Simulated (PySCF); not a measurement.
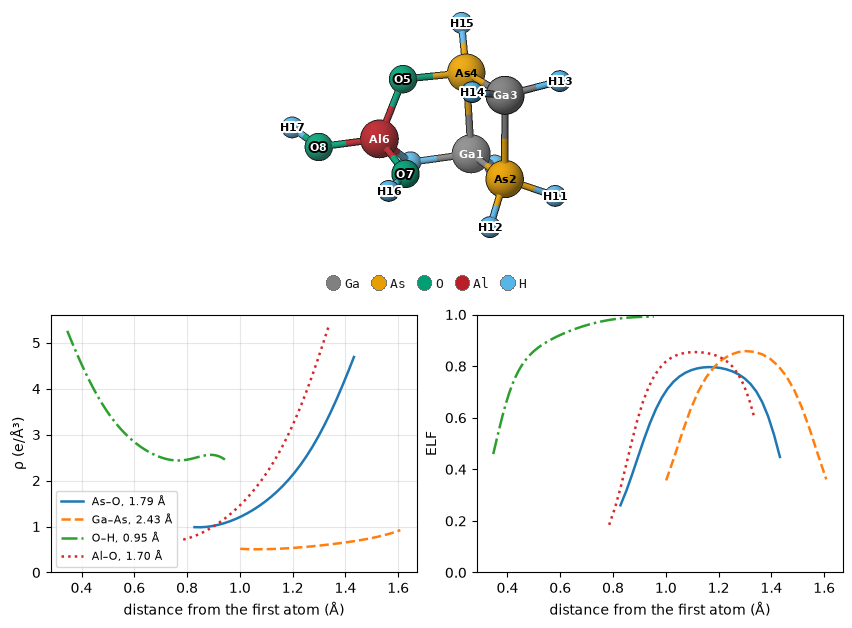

The picture shows: AlAs2Ga2H9O3. Electron density and ELF along straight lines between neighbouring atoms. The curves leave out the atomic cores. The structure is drawn too.

Geometry: GFN1-xTB.

The calculation used PBE0/pcSseg-1, SCF density, gas phase, non-relativistic in PySCF 2.14.0.

```yaml
atoms:
  - { symbol: Ga, position_ang: [-1.5604, -0.0228, 1.0743] }
  - { symbol: As, position_ang: [-1.5336, 0.4808, -1.3000] }
  - { symbol: Ga, position_ang: [0.3859, 2.1353, -1.1956] }
  - { symbol: As, position_ang: [0.4044, 1.4732, 1.1860] }
  - { symbol: O, position_ang: [1.5625, 0.1078, 1.1983] }
  - { symbol: Al, position_ang: [0.9502, -1.4598, 0.6399] }
  - { symbol: O, position_ang: [0.5134, -1.3979, -1.0421] }
  - { symbol: O, position_ang: [1.7677, -2.8753, 1.0993] }
  - { symbol: H, position_ang: [-2.8394, 0.0748, 1.9827] }
  - { symbol: H, position_ang: [-0.6430, -1.4177, 1.3433] }
  - { symbol: H, position_ang: [-2.8284, 1.1764, -1.5857] }
  - { symbol: H, position_ang: [-1.8575, -0.6252, -2.2172] }
  - { symbol: H, position_ang: [-0.2589, 3.5322, -1.4825] }
  - { symbol: H, position_ang: [1.6136, 1.6768, -2.0294] }
  - { symbol: H, position_ang: [1.0572, 2.2064, 2.3094] }
  - { symbol: H, position_ang: [0.8485, -1.9605, -1.7402] }
  - { symbol: H, position_ang: [2.4178, -3.1047, 1.7593] }
```

Compare the contacts.

Answer. As–O (1.79 Å): ρ is about 1 e/Å³ halfway; the ELF peaks at about 0.80 in the valence shell of O, 0.6 Å from its nucleus, and is about 0.45 at the midpoint.
Ga–As (2.43 Å): ρ at the midpoint is about 0.54 e/Å³; the ELF peaks at about 0.85 between the atoms; localised, covalent bonding.
O–H (0.95 Å): ρ is about 3.7 e/Å³ halfway; the ELF climbs to about 1 towards the hydrogen, as it does in any bond to H (an ordinary covalent bond to hydrogen).
Al–O (1.70 Å): ρ is about 0.84 e/Å³ halfway; the ELF peaks at about 0.85 in the valence shell of O, 0.6 Å from its nucleus, and is about 0.40 at the midpoint.

Cost: the PBE0/pcSseg-1 NMR shielding run behind this (17 atoms in its input) needed 93 s on one thread of Intel Xeon 6975P-C, with a peak memory of 1.7 GiB. The host was shared, so the time is rough.
